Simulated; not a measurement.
## Single-point calculation of WS

System: WS (Fm-3m, 4 atoms in the cell).
Method: DFT r2SCAN+U, scalar-relativistic, plane waves, PAW, Ueff = 6.2 eV on W d.

The structure was built on a prototype by a generator; it need not be a known phase. The run did not end well. It belongs to a series of runs on one base structure; here: antiferromagnetic, doubled cell, propagation vector (0, 0, 1/2).

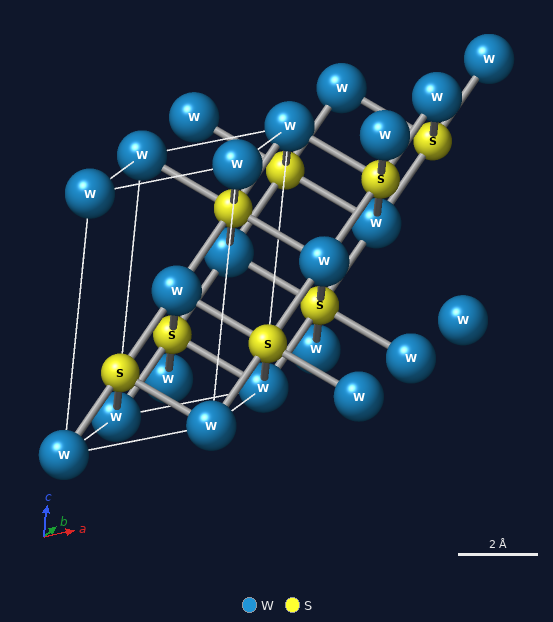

The input geometry (ball-and-stick view of the reduced cell, repeated 2 × 2 × 1, seen slightly off an axis). An atom can appear more than once, as a periodic image. Near neighbours in the periodic cell (some may lie outside the picture): W has 6 S at 2.73 Å; S has 6 W at 2.73 Å.

## Outcome

- outcome: stopped at the time limit
- space group (tolerance 0.01 Å): Fm-3m (225)
- hardware: 1 thread of Intel Xeon @ 2.50GHz (Skylake/Cascade Lake), 189 GiB of memory available, shared host
- wall time: 14 min
- peak memory: 2.1 GiB

## What went wrong

The run was cut off by its time limit, so the output is incomplete. The electronic state found may not be the lowest one. Notes on the run: the search outside the symmetry group is no proof of a minimum.

## Input
```yaml
crystal:
  lattice:
    - [0.0, 2.7299472644, 2.7299472644]
    - [2.7299472644, 0.0, 2.7299472644]
    - [5.4598945288, 5.4598945288, 0.0]
  atoms:
    - { symbol: W, position: [1.0, 0.0, 0.0], spin: 1.0 }
    - { symbol: S, position: [0.5, 0.5, 0.25] }
    - { symbol: W, position: [1.0, 0.0, 0.5], spin: -1.0 }
    - { symbol: S, position: [0.5, 0.5, 0.75] }
basis:
  ecutwfc: 500
kpoints:
  mp_grid: { grid: [14, 14, 7] }
hamiltonian:
  xc: r2scan
  hubbard: { sites: [{ species: W, l: d, u_eff: 6.2 }] }
scf:
  occupations: { method: gaussian, width: 0.1 }
output:
  forces: true
  stress: true
  eigenvalues: true
  populations: true
magnetization:
  spin_polarized: true
```

Launched with:
```bash
dft run input.yaml --threads 1 --pin off --max-ram 2560MiB --backend cpu --events-out ev --progress --plain --runs-dir out
```

## Output
```
W: projections on atomic orbitals take those of the free atom [Kr 4d10 4f14] 5s2 5p6 5d4 6s2, of charge +0.00 (hamiltonian.pseudopotentials.projection_atoms); the dataset's partial waves leave at most 6.5e-5 of an orbital's norm unspanned inside its sphere
S: projections on atomic orbitals take those of the free atom [Ne] 3s2 3p4, of charge +0.00 (hamiltonian.pseudopotentials.projection_atoms); the dataset's partial waves leave at most 1.6e-7 of an orbital's norm unspanned inside its sphere
Engine: dft, x86_64-unknown-linux-gnu
Pseudopotentials: kind: paw
Pseudopotential: W, paw, valence charge 14, recommended cutoff 500 eV (meta_gga), W.paw
Pseudopotential: S, paw, valence charge 6, recommended cutoff 500 eV (meta_gga), S.paw
Functional definition: r2SCAN
  parameter k0 = 0.174
  parameter k1 = 0.065
  parameter a1 = 4.9479
  exchange = r2scan_x(k0 = k0, k1 = k1, a1 = a1)
  correlation = r2scan_c
Crystal: 4 atoms, lattice volume = 81.381 Å³
Basis set: ecut = 500 eV, 2093 PW (Γ), exchange–correlation on 120×120×240 points (64 copies of the dense FFT grid, shifted against one another)
Bands: 26, of which v1, the nominal top of the filled ones, is band 20 counted from 1 (19 counted from 0)
Symmetry: 12 space group operations
Space group: R-3m (ITA 166), of the structure as read, at distance tolerance 4.3e-5 Å
Magnetic group: BNS 166.102 (UNI 1332), of the structure as read, at distance tolerance 4.3e-5 Å
k-points: 144 of 1372
Non-local potential: W, projectors of the file, l = 0: 3, l = 1: 2, l = 2: 2, l = 3: 1
Non-local potential: S, projectors of the file, l = 0: 2, l = 1: 2, l = 2: 2
PAW form: soft (Blöchl's): semilocal exchange-correlation on the pseudo side does not see the compensation charge
PAW frozen core: W, regenerated for the run's functional (the file was generated under x = pbe(κ = 0.804, μ = 0.2195149727645171), c = pbe(β = 0.06672455060314922))
PAW frozen core: S, regenerated for the run's functional (the file was generated under x = pbe(κ = 0.804, μ = 0.2195149727645171), c = pbe(β = 0.06672455060314922))
PAW one-centre angular grid: W, 590 points (default); XC on 160 Gauss nodes
PAW one-centre angular grid: S, 302 points (default); XC on 160 Gauss nodes
Initial density: superposition of atomic densities (chi_scale 0.1, normalization cell)
Starting moments: Σ|m| = 2 μB on 2 of 4 sites
Starting magnetic order: antiferromagnet; a translation exchanges its spin sublattices: spin-degenerate at every k-point
Initial wavefunctions: pseudopotential atomic-orbital guess
Functional: x = r2scan, c = r2scan; τ floored in thin density (d = 2e-4 eV/Å³)
iter 1 solved again at ethr=2.06e-3 eV; its pass at ethr=3.10e-3 eV (dr2=8.23e-1 eV) is discarded
SCF iter   1: F=—  HF=-22586.018815 eV  |F-HF|=—  |Δ(HF+E_count)|=         —  Δρ=3.90e-2 (↑3.90e-2 ↓3.90e-2)  dr2=8.25e-1  dr2_τ=1.60e-1  dr2_m=9.72e-1  M=0.000 μB ∫|m|=4.986 μB  β_m=1.00  ethr=2.06e-3  ⟨swp⟩=1.0  Hψ=21788  notcnv=0
preconditioner: auto → Kerker (q_TF=auto, 2.424 Å⁻¹)  [metal: Δε(μ)=0.008 eV  Ē_g=7.247 eV  σ=0.100 eV  W_gap=0.05  n_scr=22 (ndim 8)  ℏωp=20.2 eV  f_vac=0.000  D(μ)=4.20/eV (n_scr^D=36)]
spin=Collinear: Kerker preconditioning applied to the charge; magnetization (m = ρ↑ − ρ↓) channel mixes plain (no charge-response kernel on spin).
SCF iter   2: F=—  HF=-22590.293020 eV  |F-HF|=—  |Δ(HF+E_count)|=    4.27e0  Δρ=2.24e-2 (↑2.24e-2 ↓2.24e-2)  dr2=3.77e-1  dr2_τ=3.86e-2  dr2_m=2.74e-1  M=0.000 μB ∫|m|=6.624 μB  β_m=1.00  ethr=2.06e-3  ⟨swp⟩=3.1  Hψ=8324  notcnv=0  defer=17  κ⁻¹=1.0e0(r=1)
SCF iter   3: F=—  HF=-22592.489043 eV  |F-HF|=—  |Δ(HF+E_count)|=    2.20e0  Δρ=1.09e-2 (↑1.09e-2 ↓1.09e-2)  dr2=2.36e-1  dr2_τ=5.80e-3  dr2_m=2.70e-2  M=0.000 μB ∫|m|=7.130 μB  β_m=1.00  ethr=9.42e-4  ⟨swp⟩=2.9  Hψ=7367  notcnv=0  defer=173  κ⁻¹=3.8e-2(r=2)
SCF iter   4: F=—  HF=-22593.599009 eV  |F-HF|=—  |Δ(HF+E_count)|=    1.11e0  Δρ=3.13e-3 (↑3.13e-3 ↓3.13e-3)  dr2=1.18e-2  dr2_τ=7.46e-4  dr2_m=4.75e-3  M=0.000 μB ∫|m|=7.369 μB  β_m=1.00  ethr=5.91e-4  ⟨swp⟩=2.1  Hψ=7301  notcnv=0  defer=174  κ⁻¹=1.2e-3(r=3)
SCF iter   5: F=—  HF=-22594.180097 eV  |F-HF|=—  |Δ(HF+E_count)|=   5.81e-1  Δρ=2.43e-3 (↑2.43e-3 ↓2.43e-3)  dr2=7.87e-3  dr2_τ=2.31e-4  dr2_m=2.41e-3  M=0.000 μB ∫|m|=7.516 μB  β_m=1.00  ethr=2.96e-5  ⟨swp⟩=2.3  Hψ=7030  notcnv=0  defer=174  κ⁻¹=4.1e-4(r=4)
SCF iter   6: F=—  HF=-22594.492634 eV  |F-HF|=—  |Δ(HF+E_count)|=   3.13e-1  Δρ=1.33e-3 (↑1.33e-3 ↓1.33e-3)  dr2=1.33e-3  dr2_τ=8.06e-5  dr2_m=9.41e-4  M=0.000 μB ∫|m|=7.612 μB  β_m=1.00  ethr=1.97e-5  ⟨swp⟩=2.2  Hψ=7865  notcnv=0  defer=173  κ⁻¹=1.2e-4(r=5)
SCF iter   7: F=—  HF=-22594.660932 eV  |F-HF|=—  |Δ(HF+E_count)|=   1.68e-1  Δρ=8.90e-4 (↑8.90e-4 ↓8.90e-4)  dr2=2.35e-4  dr2_τ=4.89e-5  dr2_m=5.43e-4  M=0.000 μB ∫|m|=7.688 μB  β_m=0.30  ethr=3.33e-6  ⟨swp⟩=2.6  Hψ=6707  notcnv=0  defer=170
Mixer restart at iter 7: flushing history
spin-set hold released at iteration 7 (site moments contracting): the magnetisation degrees of freedom join the quasi-Newton model from the next iteration; the mixer history was flushed
SCF iter   8: F=—  HF=-22594.751202 eV  |F-HF|=—  |Δ(HF+E_count)|=   9.03e-2  Δρ=1.18e-3 (↑1.18e-3 ↓1.18e-3)  dr2=4.42e-4  dr2_τ=2.83e-5  dr2_m=9.73e-4  M=0.000 μB ∫|m|=7.734 μB  β_m=0.30  ethr=5.88e-7  ⟨swp⟩=3.0  Hψ=7272  notcnv=0  defer=171  κ⁻¹=1.0e0(r=1)
SCF iter   9: F=—  HF=-22594.858910 eV  |F-HF|=—  |Δ(HF+E_count)|=   1.08e-1  Δρ=1.58e-3 (↑1.58e-3 ↓1.58e-3)  dr2=1.96e-3  dr2_τ=1.31e-5  dr2_m=1.59e-3  M=0.000 μB ∫|m|=7.867 μB  β_m=0.30  ethr=5.88e-7  ⟨swp⟩=3.5  Hψ=9190  notcnv=0  defer=174  κ⁻¹=6.9e-4(r=2)
SCF iter  10: F=—  HF=-22594.866515 eV  |F-HF|=—  |Δ(HF+E_count)|=   7.60e-3  Δρ=4.10e-4 (↑4.10e-4 ↓4.10e-4)  dr2=1.32e-4  dr2_τ=7.24e-6  dr2_m=8.90e-5  M=0.000 μB ∫|m|=7.933 μB  β_m=0.30  ethr=5.88e-7  ⟨swp⟩=3.1  Hψ=8921  notcnv=0  defer=171  κ⁻¹=6.3e-5(r=3)
SCF iter  11: F=—  HF=-22594.867035 eV  |F-HF|=—  |Δ(HF+E_count)|=   5.20e-4  Δρ=3.04e-4 (↑3.04e-4 ↓3.04e-4)  dr2=5.59e-5  dr2_τ=1.91e-6  dr2_m=4.98e-5  M=0.000 μB ∫|m|=7.949 μB  β_m=0.30  ethr=3.30e-7  ⟨swp⟩=2.1  Hψ=6306  notcnv=0  defer=171  κ⁻¹=6.3e-5(r=4)
SCF iter  12: F=—  HF=-22594.867204 eV  |F-HF|=—  |Δ(HF+E_count)|=   1.69e-4  Δρ=8.71e-5 (↑8.71e-5 ↓8.71e-5)  dr2=6.35e-6  dr2_τ=1.82e-7  dr2_m=3.83e-6  M=0.000 μB ∫|m|=7.957 μB  β_m=0.30  ethr=1.40e-7  ⟨swp⟩=2.0  Hψ=6550  notcnv=0  defer=173  κ⁻¹=5.6e-5(r=5)
SCF iter  13: F=—  HF=-22594.867222 eV  |F-HF|=—  |Δ(HF+E_count)|=   1.81e-5  Δρ=4.22e-5 (↑4.22e-5 ↓4.22e-5)  dr2=1.50e-6  dr2_τ=4.73e-8  dr2_m=7.75e-7  M=0.000 μB ∫|m|=7.960 μB  β_m=0.30  ethr=1.59e-8  ⟨swp⟩=2.0  Hψ=6498  notcnv=0  defer=173  κ⁻¹=1.9e-6(r=6)
SCF iter  14: F=—  HF=-22594.867226 eV  |F-HF|=—  |Δ(HF+E_count)|=   4.21e-6  Δρ=8.40e-6 (↑8.40e-6 ↓8.40e-6)  dr2=1.14e-7  dr2_τ=2.12e-9  dr2_m=1.50e-8  M=0.000 μB ∫|m|=7.961 μB  β_m=0.30  ethr=3.76e-9  ⟨swp⟩=2.0  Hψ=6497  notcnv=0  defer=173  κ⁻¹=1.5e-7(r=7)
iter 15 did not close the SCF: its close was put off for a magnetic moment that had not settled (scf_convergence_deferred on its scf_iter line)
SCF iter  15: F=-22594.867226 eV  HF=-22594.867226 eV  |F-HF|=4.72e-8  |Δ(HF+E_count)|=   5.97e-8  Δρ=7.24e-6 (↑7.24e-6 ↓7.24e-6)  dr2=4.91e-8  dr2_τ=1.84e-9  dr2_m=1.85e-8  M=0.000 μB ∫|m|=7.962 μB  β_m=0.30  ethr=2.50e-10  ⟨swp⟩=11.6  Hψ=17178  notcnv=0  κ⁻¹=9.0e-8(r=8)
SCF iter  16: F=-22594.867226 eV  HF=-22594.867226 eV  |F-HF|=2.75e-9  |Δ(HF+E_count)|=   9.15e-8  Δρ=1.36e-6 (↑1.36e-6 ↓1.36e-6)  dr2=1.95e-9  dr2_τ=5.86e-11  dr2_m=5.23e-10  M=0.000 μB ∫|m|=7.961 μB  ethr=1.23e-10  ⟨swp⟩=2.7  Hψ=12826  notcnv=0
SCF 1 converged in 16 iterations: F = -22594.867226 eV  dr2 = 1.95e-9
  greatest PAW one-centre occupation: 1.000 electrons in one spin orbital (limit 2), on the W atom at site 2 (counted from 0), in its partial waves of l = 0
Symmetry: 4 space group operations
k-points: 372 of 1372
Initial density: read from a saved state, or passed on in memory by an earlier SCF of this step, an earlier step, the calling program or the single point that the run made first
Starting moments: Σ|m| = 2 μB on 2 of 4 sites; this step starts from the density that it was given
Initial wavefunctions: those read from a saved state, or passed on in memory by an earlier step or the calling program
the translation (0, 0, 0.5) carries every atom to within crystal.symmetry.tolerance of an atom of its element with the starting moment reversed, but both spin channels are solved: the run starts from a saved state that isn't shown to keep it, or this solve from the single point that its walk made first
iter 1 solved again at ethr=4.88e-12 eV; its pass at ethr=2.50e-6 eV (dr2=1.95e-9 eV) is discarded
SCF iter   1: F=-22594.867226 eV  HF=-22594.867226 eV  |F-HF|=2.78e-9  |Δ(HF+E_count)|=         —  Δρ=1.36e-6 (↑1.36e-6 ↓1.36e-6)  dr2=1.95e-9  dr2_τ=5.90e-11  dr2_m=5.23e-10  M=0.000 μB ∫|m|=7.961 μB  ethr=4.88e-12  ⟨swp⟩=1.0  Hψ=107960  notcnv=0
preconditioner: auto → Kerker (q_TF=auto, 2.424 Å⁻¹)  [metal: Δε(μ)=0.005 eV  Ē_g=9.490 eV  σ=0.100 eV  W_gap=0.03  n_scr=22 (ndim 8)  ℏωp=20.2 eV  f_vac=0.000  D(μ)=3.89/eV (n_scr^D=28)]
spin=Collinear: Kerker preconditioning applied to the charge; magnetization (m = ρ↑ − ρ↓) channel mixes plain (no charge-response kernel on spin).
SCF iter   2: F=-22594.867226 eV  HF=-22594.867226 eV  |F-HF|=6.84e-10  |Δ(HF+E_count)|=   4.90e-9  Δρ=6.93e-7 (↑6.93e-7 ↓6.93e-7)  dr2=1.40e-9  dr2_τ=7.83e-11  dr2_m=1.31e-10  M=0.000 μB ∫|m|=7.961 μB  ethr=4.88e-12  ⟨swp⟩=1.0  Hψ=96591  notcnv=0
SCF 2 converged in 2 iterations: F = -22594.867226 eV  dr2 = 1.40e-9
the translation (0, 0, 0.5) carries every atom to within crystal.symmetry.tolerance of an atom of its element with the starting moment reversed, but both spin channels are solved: the run starts from a saved state that isn't shown to keep it, or this solve from the single point that its walk made first
iter 1 solved again at ethr=1.75e-11 eV; its pass at ethr=2.50e-6 eV (dr2=7.00e-9 eV) is discarded
SCF iter   1: F=-22594.867226 eV  HF=-22594.867226 eV  |F-HF|=2.76e-9  |Δ(HF+E_count)|=         —  Δρ=1.36e-6 (↑1.36e-6 ↓1.36e-6)  dr2=1.95e-9  dr2_τ=5.91e-11  dr2_m=5.23e-10  M=-0.000 μB ∫|m|=7.961 μB  ethr=1.75e-11  ⟨swp⟩=1.0  Hψ=78189  notcnv=0
spin=Collinear: Kerker preconditioning applied to the charge; magnetization (m = ρ↑ − ρ↓) channel mixes plain (no charge-response kernel on spin).
SCF iter   2: F=-22594.867178 eV  HF=-22594.867727 eV  |F-HF|=5.49e-4  |Δ(HF+E_count)|=   5.01e-4  Δρ=3.64e-4 (↑3.60e-4 ↓3.64e-4)  dr2=6.20e-4  dr2_τ=2.79e-5  dr2_m=2.54e-5  M=-0.058 μB ∫|m|=7.962 μB  ethr=2.50e-6  ⟨swp⟩=1.0  Hψ=36704  notcnv=0
SCF iter   3: F=-22594.896718 eV  HF=-22594.897028 eV  |F-HF|=3.10e-4  |Δ(HF+E_count)|=   2.93e-2  Δρ=5.19e-4 (↑5.19e-4 ↓4.94e-4)  dr2=6.24e-4  dr2_τ=3.25e-5  dr2_m=8.61e-5  M=-0.824 μB ∫|m|=7.905 μB  ethr=1.80e-6  ⟨swp⟩=1.0  Hψ=27202  notcnv=0
SCF iter   4: F=-22594.897348 eV  HF=-22594.897348 eV  |F-HF|=5.22e-7  |Δ(HF+E_count)|=   3.21e-4  Δρ=9.48e-5 (↑9.48e-5 ↓8.63e-5)  dr2=1.47e-5  dr2_τ=1.15e-6  dr2_m=3.69e-6  M=-0.868 μB ∫|m|=7.887 μB  ethr=1.94e-6  ⟨swp⟩=1.0  Hψ=23268  notcnv=0
```
